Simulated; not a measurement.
# Phonon sideband, S = 15.6

A model of a colour centre with displaced harmonic modes; the modes are chosen for illustration and stand for no material. The left panel shows six vibrations and how strongly an electronic transition excites each, the right one the spectrum that follows at 4 K. The transition without any vibration lies at 1.545 eV (dashed).

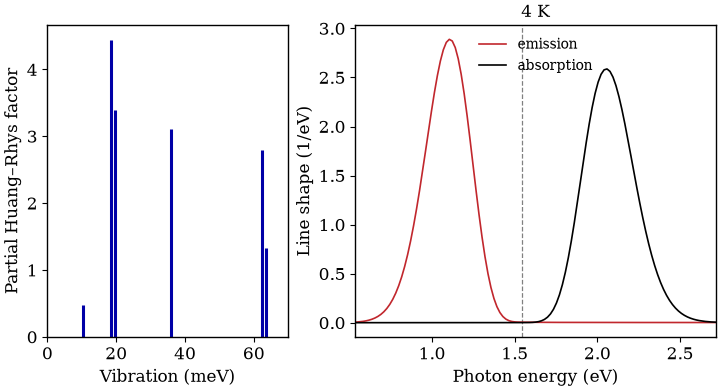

The Huang–Rhys factors add up to 15.55, the mean number of quanta that the transition leaves behind at low temperature. The mode at 62.3 meV carries the largest part of the relaxation energy, which is 0.52 eV in all. At absolute zero the zero-phonon line has a share exp(−15.55) = 1.8 × 10⁻⁷ of the line shape, before the factor of the photon energy that emission and absorption add, so the spectrum is all sideband. Emission peaks at 1.104 eV and absorption at 2.058 eV, on either side of the zero-phonon line.

Values given without a source come from calculations.

Run time: 0.27 s on 1 thread of Arm Neoverse N1, shared host (sum-sidebands (post-processing)).
